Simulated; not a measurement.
**AlClO: geometry relaxation**

System: AlClO.
Method: r2SCAN/def2-SVP, RKS.

Figures and captions count atoms from 1; the log counts them from 0 in places.

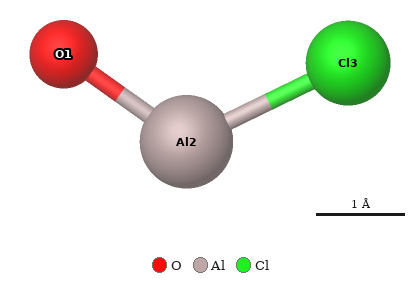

The structure as given in the input (ball-and-stick view, seen on its broad side; atoms are numbered from 1 in the order of the input). Sticks mark near contacts. Bond lengths as drawn: Al–Cl 2.06 Å and Al–O 1.72 Å.

### The input
```yaml
basis:
  gaussian: {orbitals: def2-SVP}
crystal:
  periodic: [false, false, false]
  atoms:
    - {symbol: O, position_ang: [0.993300, 0.591700, 1.294800]}
    - {symbol: Al, position_ang: [0.061900, -0.095200, 0.016700]}
    - {symbol: Cl, position_ang: [-1.277700, 1.114400, -0.982900]}
hamiltonian: {xc: {name: r2SCAN}}
relax: {}
```

Launch command:
```bash
dft run molecule.yaml --threads 1 --pin off --max-ram 3480MiB --events-out events.jsonl --progress --plain --runs-dir runs
```

### Output
```
The last accepted step is kept in runs//last_step.txt (removed where the run ends without a failure and the disk answers)
Functional definition: r2SCAN
  name "r2SCAN"
  parameter k0 = 0.174
  parameter k1 = 0.065
  parameter a1 = 4.9479
  exchange = r2scan_x(k0 = k0, k1 = k1, a1 = a1)
  correlation = r2scan_c
531 factors; their error is unknown
mean field evaluation 1: about -21143.9354 eV, gradient 7.2e1 eV
mean field evaluation 2: about -20943.6416 eV, gradient 1.8e2 eV
mean field evaluation 4: about -21154.1603 eV, gradient 3.0e1 eV
mean field evaluation 8: about -21156.5433 eV, gradient 7.5e-1 eV
mean field evaluation 16: about -21156.5136 eV, gradient 1.2e-3 eV
mean field evaluation 32: about -21148.2243 eV, gradient 1.8e1 eV
mean field -21156.51363886 eV, -777.4875358283 hartree, gradient 2.9e-5 eV, S^2 0.000000; 4 other end points of the search recorded, 0 dependent functions left out
the calculation of the forces begins
reference -21156.51364715 eV, -777.4875361328 hartree; 19, 19 occupied and 31, 31 virtual orbitals, 531 factors
relax step   1: F+E_penalty+E_count = -21156.51363886 eV  Δ(F+E_penalty+E_count) = +0.000e0 eV  max|allowed force component| = 2.780e0 eV/Å  Δτ_max = 0.0000 Å  (140 SCF iters, accepted)
these checks for a lower state are left out or cut short: starts, cluster_reference, orbital_swaps, neighbouring_geometries, increment
531 factors; their error is unknown
mean field -21157.03383170 eV, -777.5066525625 hartree, gradient 9.6e-6 eV, S^2 0.000000; 0 other end points of the search recorded, 0 dependent functions left out
the calculation of the forces begins
reference -21157.03384017 eV, -777.5066528735 hartree; 19, 19 occupied and 31, 31 virtual orbitals, 531 factors
relax step   2: F+E_penalty+E_count = -21157.03383170 eV  Δ(F+E_penalty+E_count) = -5.202e-1 eV  max|allowed force component| = 2.277e0 eV/Å  Δτ_max = 0.1991 Å  (35 SCF iters, accepted)
these checks for a lower state are left out or cut short: starts, cluster_reference, orbital_swaps, neighbouring_geometries, increment
531 factors; their error is unknown
mean field evaluation 64: about -21157.3549 eV, gradient 5.2e-5 eV
mean field -21157.35487978 eV, -777.5184508619 hartree, gradient 9.5e-6 eV, S^2 0.000000; 0 other end points of the search recorded, 0 dependent functions left out
the calculation of the forces begins
reference -21157.35488809 eV, -777.5184511673 hartree; 19, 19 occupied and 31, 31 virtual orbitals, 531 factors
relax step   3: F+E_penalty+E_count = -21157.35487978 eV  Δ(F+E_penalty+E_count) = -3.210e-1 eV  max|allowed force component| = 1.748e0 eV/Å  Δτ_max = 0.1949 Å  (34 SCF iters, accepted)
these checks for a lower state are left out or cut short: starts, cluster_reference, orbital_swaps, neighbouring_geometries, increment
531 factors; their error is unknown
mean field -21157.49240767 eV, -777.5235049186 hartree, gradient 5.6e-6 eV, S^2 0.000000; 0 other end points of the search recorded, 0 dependent functions left out
the calculation of the forces begins
reference -21157.49241609 eV, -777.5235052280 hartree; 19, 19 occupied and 31, 31 virtual orbitals, 531 factors
relax step   4: F+E_penalty+E_count = -21157.49240767 eV  Δ(F+E_penalty+E_count) = -1.375e-1 eV  max|allowed force component| = 1.573e0 eV/Å  Δτ_max = 0.1061 Å  (36 SCF iters, accepted)
these checks for a lower state are left out or cut short: starts, cluster_reference, orbital_swaps, neighbouring_geometries, increment
531 factors; their error is unknown
mean field -21157.56094504 eV, -777.5260236203 hartree, gradient 1.4e-5 eV, S^2 0.000000; 0 other end points of the search recorded, 0 dependent functions left out
the calculation of the forces begins
reference -21157.56095352 eV, -777.5260239320 hartree; 19, 19 occupied and 31, 31 virtual orbitals, 531 factors
relax step   5: F+E_penalty+E_count = -21157.56094504 eV  Δ(F+E_penalty+E_count) = -6.854e-2 eV  max|allowed force component| = 2.559e-1 eV/Å  Δτ_max = 0.0677 Å  (29 SCF iters, accepted)
these checks for a lower state are left out or cut short: starts, cluster_reference, orbital_swaps, neighbouring_geometries, increment
531 factors; their error is unknown
mean field -21157.57465651 eV, -777.5265275075 hartree, gradient 1.6e-5 eV, S^2 0.000000; 0 other end points of the search recorded, 0 dependent functions left out
the calculation of the forces begins
reference -21157.57466495 eV, -777.5265278177 hartree; 19, 19 occupied and 31, 31 virtual orbitals, 531 factors
relax step   6: F+E_penalty+E_count = -21157.57465651 eV  Δ(F+E_penalty+E_count) = -1.371e-2 eV  max|allowed force component| = 8.164e-3 eV/Å  Δτ_max = 0.0751 Å  (29 SCF iters, accepted)
531 factors; their error is unknown
mean field evaluation 96: about -21146.5533 eV, gradient 7.1e1 eV
```

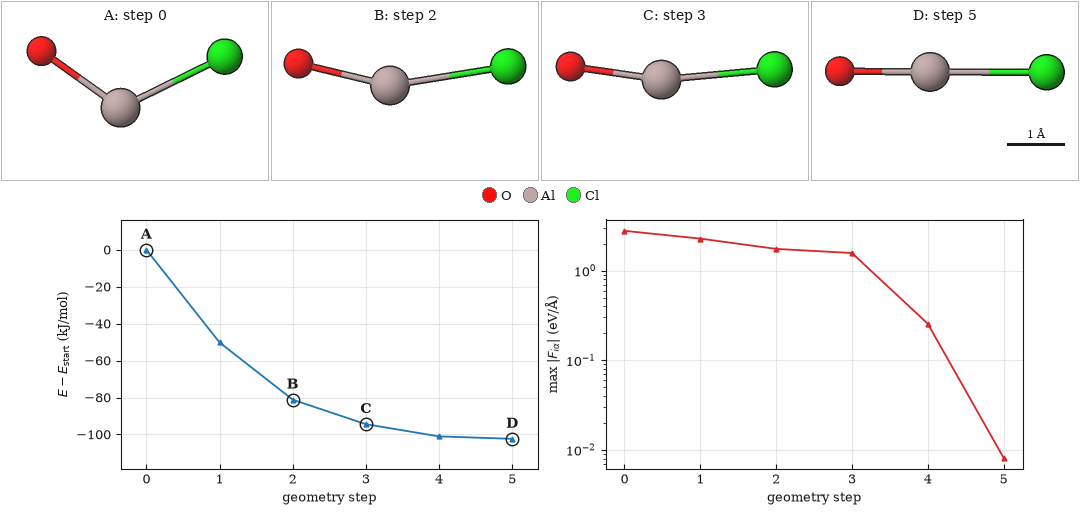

Frames of the relaxation (ball-and-stick view, seen on its broad side) above the curves, on which the letters mark them (the first geometry is step 0 here and step 1 in the log).

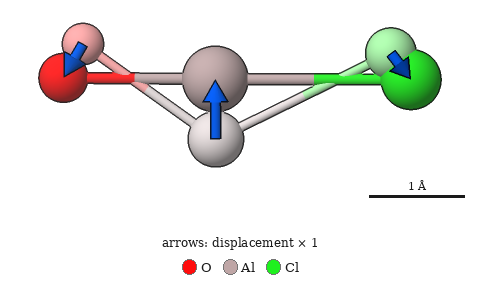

Start (faint) and end (solid) with the displacements as blue arrows, at true length (ball-and-stick view, seen on its broad side). The two geometries are laid on each other by the best rigid fit. Over 5 geometry steps the energy falls by 102.4 kJ/mol. The largest force component goes from 2.8 to 0.0082 eV/Å. The largest move after the best rigid fit is that of Al2, 0.63 Å. By element the largest moves are Al 0.63 Å, O 0.41 Å, Cl 0.35 Å. Among the contacts that change: O1–Al2 1.724 → 1.606 Å, Al2–Cl3 2.063 → 2.072 Å. Among the angles that change: O1–Al2–Cl3 118.4° → 179.7°. (Atoms are counted from 1 in the order of the input.)

```
mean field -21157.57465651 eV, -777.5265275075 hartree, gradient 1.6e-5 eV, S^2 0.000000; 1 other end points of the search recorded, 0 dependent functions left out
the calculation of the forces begins
reference -21157.57466495 eV, -777.5265278177 hartree; 19, 19 occupied and 31, 31 virtual orbitals, 531 factors
Total energy: -21157.57466495 eV, -777.5265278177 hartree
Atom 0 at     1.156110     0.210161     1.326785 Å, force     0.002982    -0.004996     0.001346 eV/Å
Atom 1 at     0.034364     0.505486     0.215903 Å, force    -0.002625     0.008164     0.000252 eV/Å
Atom 2 at    -1.412974     0.895253    -1.214089 Å, force    -0.000357    -0.003168    -0.001598 eV/Å
Dipole moment:    -0.472904     0.122508    -0.469085 e Å
```

### Trajectory as extended XYZ (Å, eV, eV/Å), 6 frames, from step=1 to step=6
```
3
Properties=species:S:1:pos:R:3:forces:R:3 step=1 energy=-21156.51364
O     0.9933    0.5917    1.2948   -1.1311  -2.0244  -2.0063
Al    0.0619   -0.0952    0.0167    1.7443   2.2983   2.7797
Cl   -1.2777    1.1144   -0.9829   -0.6132  -0.2739  -0.7734
3
Properties=species:S:1:pos:R:3:forces:R:3 step=2 energy=-21157.03383
O     1.1095    0.4553    1.3695   -1.6768  -1.1730  -2.2767
Al    0.0522    0.0939    0.0783    1.4753   1.7502   2.2772
Cl   -1.3842    1.0617   -1.1192    0.2015  -0.5772  -0.0004
3
Properties=species:S:1:pos:R:3:forces:R:3 step=3 energy=-21157.35488
O     1.1663    0.3353    1.3857   -1.4660  -0.3902  -1.7480
Al    0.0486    0.2773    0.1443    0.8500   0.9253   1.2803
Cl   -1.4374    0.9983   -1.2014    0.6160  -0.5351   0.4677
3
Properties=species:S:1:pos:R:3:forces:R:3 step=4 energy=-21157.49241
O     1.1435    0.2872    1.3425   -0.6792  -0.1535  -0.7994
Al    0.0246    0.3799    0.1573    1.4354   0.0180   1.5726
Cl   -1.3906    0.9438   -1.1712   -0.7562   0.1355  -0.7731
3
Properties=species:S:1:pos:R:3:forces:R:3 step=5 energy=-21157.56095
O     1.1505    0.2512    1.3363    0.1513  -0.1434   0.1103
Al    0.0407    0.4335    0.1954   -0.2165   0.2559  -0.1385
Cl   -1.4137    0.9262   -1.2031    0.0652  -0.1125   0.0281
3
Properties=species:S:1:pos:R:3:forces:R:3 step=6 energy=-21157.57466
O     1.1561    0.2102    1.3268    0.0030  -0.0050   0.0013
Al    0.0344    0.5055    0.2159   -0.0026   0.0082   0.0003
Cl   -1.4130    0.8953   -1.2141   -0.0004  -0.0032  -0.0016
```

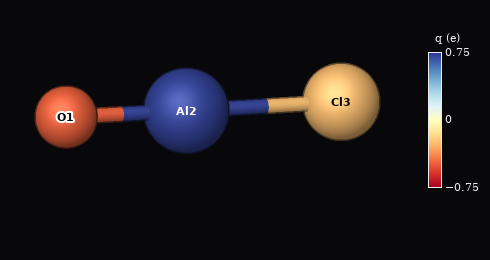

Mulliken charges, as the colour of each atom (ball-and-stick view, seen at a tilt; atoms are numbered from 1 in the order of the input). By element: O −0.47, Al +0.71 and Cl −0.24 e.

### Results in brief

```csv
quantity,value
outcome,converged
total energy,−777.526528 hartree
basis functions,50
largest force,0.009 eV/Å
SCF solution under orbital rotations,stable
dipole moment,3.25 D
hardware,"1 thread of Arm Neoverse V2, 112 GiB of memory available, shared host"
wall time,17 s
peak memory,0.12 GiB
```
